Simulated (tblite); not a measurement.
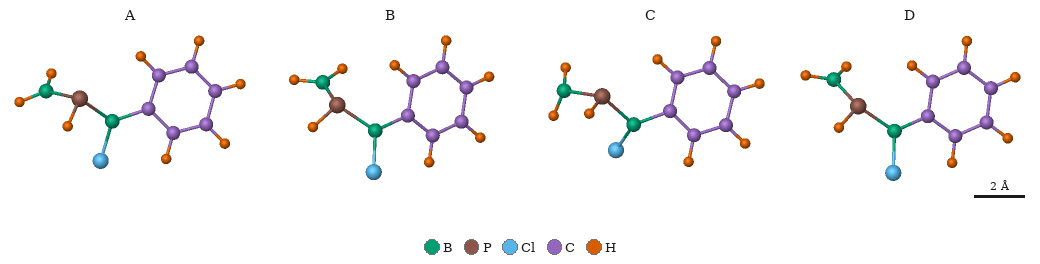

4 geometries from one relaxation of C6H8B2ClP, in shuffled order. Style: ball-and-stick. Shown face on.

Computed with GFN2-xTB geometry optimisation, gas phase in tblite. 

Put them in the order of the run, from the start to the converged end.

Answer. C, A, D, B. They are steps 0, 28, 66, 149, at +171.2 kJ/mol, +35.0 kJ/mol, +9.69 kJ/mol relative to the last. After 149 geometry steps the energy has fallen by 171.2 kJ/mol. The largest move after the best rigid fit is that of the Cl atom, 2.57 Å. By element the largest moves are Cl 2.57 Å, H 1.52 Å, B 0.94 Å, P 0.44 Å, C 0.43 Å. Some distances before and after: B–P 1.957 → 1.812 Å, B–Cl 1.845 → 1.725 Å, B–P 1.949 → 1.856 Å, H–P 1.455 → 1.377 Å. Among the angles between lasting bonds that change: B–P–B 105.7° → 114.5°, Cl–B–C 113.1° → 120.2°, H–B–H 114.7° → 121.3°. The run took 2.7 s on 1 thread of Arm Neoverse N1, with other jobs on the host.
